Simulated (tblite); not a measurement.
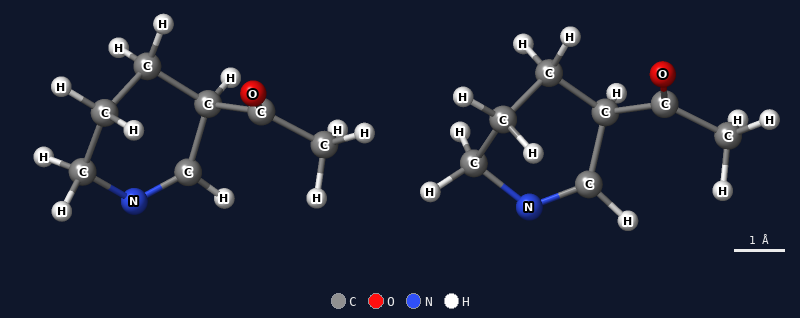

Two geometries of C7H11NO, drawn at one scale. One is the start of a relaxation, the other its converged end. Style: ball-and-stick. Shown at a tilt.

Computed with GFN2-xTB geometry optimisation, gas phase in tblite 0.8.0. 

Which one is relaxed?

The left one is the relaxed one. The energy falls by 0.648 eV in 106 geometry steps. The largest move after the best rigid fit is that of an H atom, 0.89 Å. Largest moves by element: H 0.89 Å, O 0.46 Å, C 0.45 Å, N 0.28 Å. Some distances before and after: C–C 1.490 → 1.526 Å, C–H 1.127 → 1.093 Å, C–N 1.284 → 1.251 Å, C–C 1.507 → 1.530 Å. Bond angles that change, for instance: N–C–C 101.6° → 114.6°, C–C–H 116.6° → 110.5°, N–C–H 111.5° → 106.3°. Groups turn about C–C by about 30°, C–C by about 25°, C–N by about 25°. The run took 0.54 s on 1 thread of Intel(R) Xeon(R) 6975P-C, on a shared host.
